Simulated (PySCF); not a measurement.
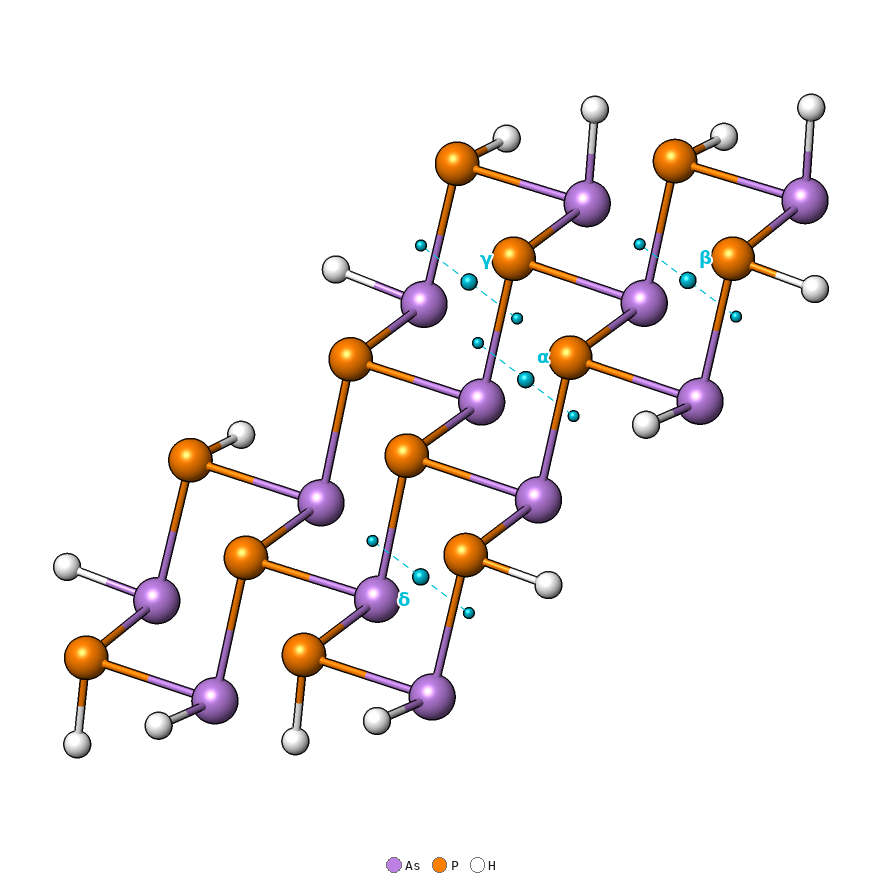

The small points mark where nucleus-independent chemical shifts (NICS) were computed: at the centre of each lettered ring and 1 Å above and below it. The computed structure is the end point of a GFN2-xTB optimisation. No frequency run is at hand to confirm it as a minimum. Properties computed with GIAO KT3/pcSseg-1 NMR shielding, non-relativistic, gas phase (PySCF 2.14.0).

Give NICS(0), NICS(1) and the out-of-plane component NICS(1)zz for each ring (means of the two sides).

```csv
ring,members,NICS(0),NICS(1),NICS(1)zz
α,As3P3,−4.7,−3.0,11.2
β,As3P3,−5.1,−3.4,8.5
γ,As3P3,−5.2,−3.4,9.2
δ,As3P3,−5.2,−3.4,9.2
```

Values in ppm.

The geometry is semi-empirical. Around As, P such bond lengths and angles can be off by a tenth of an ångström or more and by several degrees, and values that hang on the shape move with them.

The KT3/pcSseg-1 NMR shielding run behind this (38 atoms in its input) took 35 s of wall time on 4 threads of Arm Neoverse V1, with a peak memory of 2.3 GiB. The host was shared with other jobs.
